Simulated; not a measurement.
A series of calculations on HfNH$_{4}$F$_{3}$

## 1. Relaxation

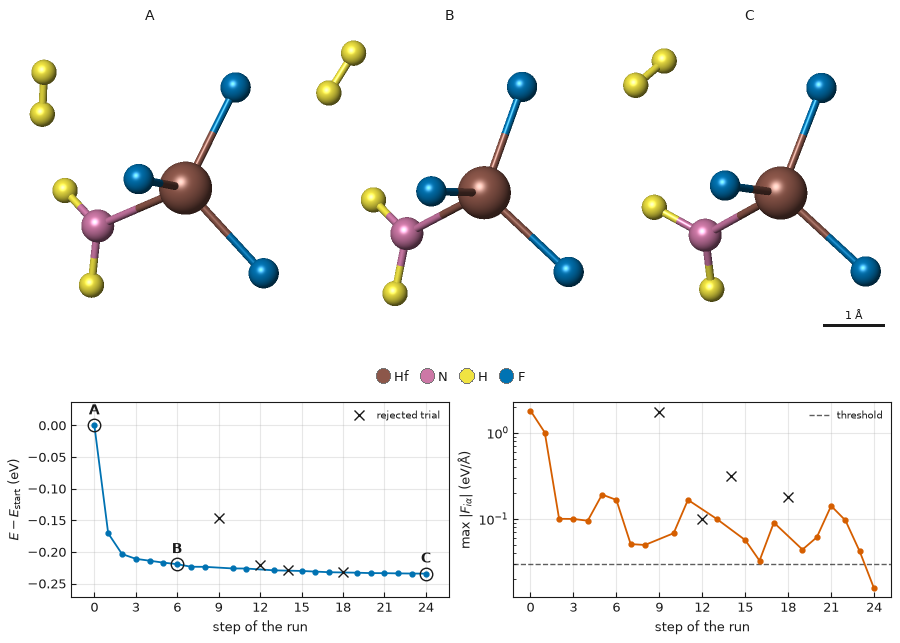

Frames of a relaxation of HfNH4F3, marked on the history of the run. The picture is a ball-and-stick view, seen at a tilt.

The run was meant to prepare an end point of a later path (reaction) calculation, from a guessed geometry; whether the relaxed structure still is that end point isn't judged here.

All numbers below come from RKS PBE-D4/def2-SVP. (no spin polarisation; force threshold 0.03 eV/Å; at most 50 steps)

What happens along the run?

An H atom moves most after the best rigid fit: 0.67 Å. Largest moves by element: H 0.67 Å, F 0.27 Å, N 0.20 Å, Hf 0.12 Å. Near-neighbour distances that change, for instance: H–Hf 2.723 → 2.996 Å, Hf–N 2.149 → 2.031 Å, H–Hf 3.049 → 2.957 Å, H–H 0.724 → 0.770 Å. Bond angles that change, for instance: F–Hf–F 107.6° → 110.5°, Hf–N–H 122.2° → 124.8°, N–Hf–F 112.7° → 110.2°. Among other motions, groups turn about Hf–N by about 25°. The energy falls by 0.234 eV in 20 accepted moves (24 points after the start). The largest force component goes from 1.8 to 0.016 eV/Å. The line search rejected the trial steps at points 9, 12, 14, 18 of the run, counted from 0. From step 0 to 6: an H atom moves most (0.48 Å), energy −0.219 eV. From step 6 to 24: H atoms move most (0.44 Å), energy −0.015 eV.

```json
{"step": "0", "E − E(0), eV": "0.0000", "largest force component, eV/Å": "1.8071", "note": ""}
{"step": "1", "E − E(0), eV": "-0.1705", "largest force component, eV/Å": "1.0078", "note": ""}
{"step": "2", "E − E(0), eV": "-0.2032", "largest force component, eV/Å": "0.1008", "note": ""}
{"step": "3", "E − E(0), eV": "-0.2108", "largest force component, eV/Å": "0.1004", "note": ""}
{"step": "4", "E − E(0), eV": "-0.2138", "largest force component, eV/Å": "0.0957", "note": ""}
{"step": "5", "E − E(0), eV": "-0.2168", "largest force component, eV/Å": "0.1925", "note": ""}
{"step": "6", "E − E(0), eV": "-0.2192", "largest force component, eV/Å": "0.1669", "note": ""}
{"step": "7", "E − E(0), eV": "-0.2233", "largest force component, eV/Å": "0.0513", "note": ""}
{"step": "8", "E − E(0), eV": "-0.2234", "largest force component, eV/Å": "0.0501", "note": ""}
{"step": "9", "E − E(0), eV": "-0.1469", "largest force component, eV/Å": "1.7540", "note": "rejected"}
{"step": "10", "E − E(0), eV": "-0.2260", "largest force component, eV/Å": "0.0686", "note": ""}
{"step": "11", "E − E(0), eV": "-0.2261", "largest force component, eV/Å": "0.1671", "note": ""}
{"step": "12", "E − E(0), eV": "-0.2201", "largest force component, eV/Å": "0.1009", "note": "rejected"}
{"step": "13", "E − E(0), eV": "-0.2290", "largest force component, eV/Å": "0.1007", "note": ""}
{"step": "14", "E − E(0), eV": "-0.2281", "largest force component, eV/Å": "0.3192", "note": "rejected"}
{"step": "15", "E − E(0), eV": "-0.2299", "largest force component, eV/Å": "0.0571", "note": ""}
{"step": "16", "E − E(0), eV": "-0.2310", "largest force component, eV/Å": "0.0329", "note": ""}
{"step": "17", "E − E(0), eV": "-0.2319", "largest force component, eV/Å": "0.0911", "note": ""}
{"step": "18", "E − E(0), eV": "-0.2317", "largest force component, eV/Å": "0.1820", "note": "rejected"}
{"step": "19", "E − E(0), eV": "-0.2327", "largest force component, eV/Å": "0.0443", "note": ""}
{"step": "20", "E − E(0), eV": "-0.2333", "largest force component, eV/Å": "0.0616", "note": ""}
{"step": "21", "E − E(0), eV": "-0.2334", "largest force component, eV/Å": "0.1422", "note": ""}
{"step": "22", "E − E(0), eV": "-0.2338", "largest force component, eV/Å": "0.0965", "note": ""}
{"step": "23", "E − E(0), eV": "-0.2340", "largest force component, eV/Å": "0.0421", "note": ""}
{"step": "24", "E − E(0), eV": "-0.2342", "largest force component, eV/Å": "0.0157", "note": ""}
```

## 2. Relaxation

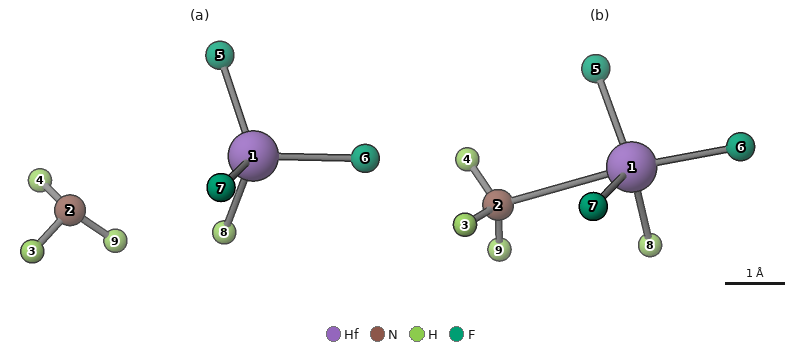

The structure of HfNH$_{4}$F$_{3}$ before (left) and after (right) a relaxation, at one scale.

A ball-and-stick model, seen from a free direction.

The run was meant to prepare an end point of a later path (reaction) calculation, from a guessed geometry; whether the relaxed structure still is that end point isn't judged here.

Theory: RKS PBE-D4/def2-SVP.

Input file:
```yaml
crystal:
  periodic: [false, false, false]
  atoms:
    - { symbol: Hf, position_ang: [-0.3905, 0.155437, -0.551624] }
    - { symbol: "N", position_ang: [-0.231668, -0.391668, 2.791147] }
    - { symbol: H, position_ang: [-0.733984, -1.059877, 3.389762] }
    - { symbol: H, position_ang: [0.471742, 0.076513, 3.377914] }
    - { symbol: F, position_ang: [1.465509, 0.576868, -0.335108] }
    - { symbol: F, position_ang: [-1.005929, 1.033046, -2.131071] }
    - { symbol: F, position_ang: [-0.884942, -1.692282, -0.662115] }
    - { symbol: H, position_ang: [-1.36746, 0.972079, 0.796523] }
    - { symbol: H, position_ang: [-0.919268, 0.341384, 2.499471] }
basis:
  gaussian: { orbitals: def2-SVP }
hamiltonian:
  xc: pbe
  dispersion: d4
relax:
  f_tol: 0.03
  max_steps: 50
```

Launched with:
```bash
dft run input.yaml --threads 2 --pin off --max-ram 3072MiB --backend cpu --events-out ev --progress --plain --runs-dir out
```

Q: What changed between the two?

A: H3 moves most after the best rigid fit: 0.86 Å. Largest moves by element: H 0.86 Å, F 0.63 Å, N 0.49 Å, Hf 0.46 Å. Among the contacts that change: Hf1–H3 4.139 → 3.008 Å, Hf1–H4 4.024 → 3.007 Å, Hf1–N2 3.391 → 2.455 Å, Hf1–H9 3.102 → 2.980 Å. New bonds form, among them: Hf1–N2 (3.39 → 2.45 Å). Among the angles between lasting bonds that change: F6–Hf1–H8 103.3° → 95.5°, F5–Hf1–F6 107.7° → 102.8°, F5–Hf1–H8 109.4° → 114.0°. Over 8 geometry steps the energy falls by 0.814 eV. Largest force component: 0.66 eV/Å at the start, 0.016 eV/Å at the end. The run took 27 s on 2 threads of Arm Neoverse V1 (shared host), peak memory 0.21 GiB.

## 3. Path

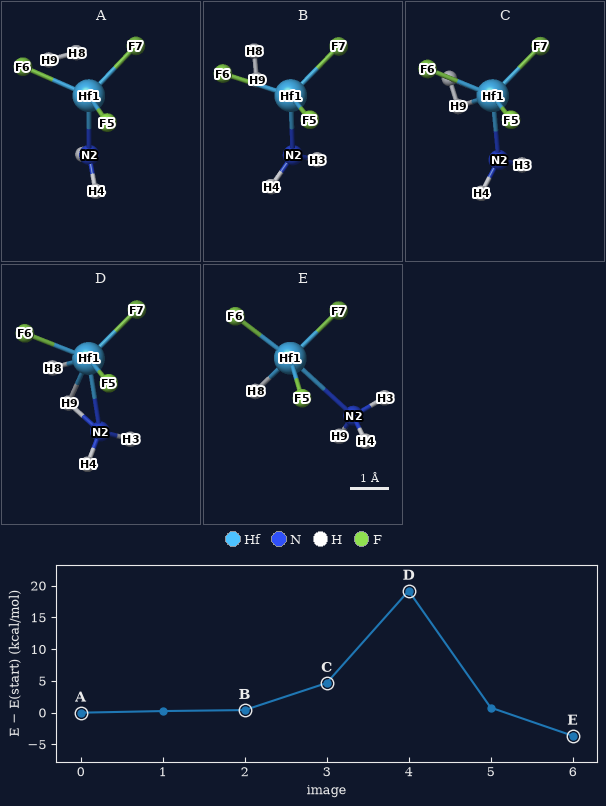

A search for the minimum-energy path of HfNH₄F₃, made up at the start of HfNH$_{2}$F$_{3}$ and H$_{2}$ by the nudged elastic band. Images are numbered from 0 (start) to 6 (end). Frames A to E are images 0, 2, 3, 4, 6. A ball-and-stick model, seen from a free direction.

The calculation used an electronic-structure code, RKS PBE-D4/def2-SVP. Settings: 5 movable images; climbing image; force threshold 0.03 eV/Å; iteration limit 60; starting path through a guess of the saddle point.

Describe the mechanism and the energy profile.

Answer. Breaking: H8–H9 (0.77 → 1.05 at the top → 2.57 Å). Forming: Hf1–H8 (2.96 → 2.11 at the top → 1.87 Å), N2–H9 (3.09 → 1.35 at the top → 1.03 Å). Forward barrier 19.2 kcal/mol, backward barrier 22.8 kcal/mol, with image 4 at the top; the reaction energy is −3.6 kcal/mol. The band is converged. At the top, the vibrational analysis gives one imaginary mode (1052i cm⁻¹), as a transition state must have.

Limits of the set-up: the start holds two separate molecules, 2.6 Å apart at their closest, whose relative position is a soft coordinate.

Cost: 6.5 min on 2 threads of Arm Neoverse V1 (shared host), peak memory 0.21 GiB.
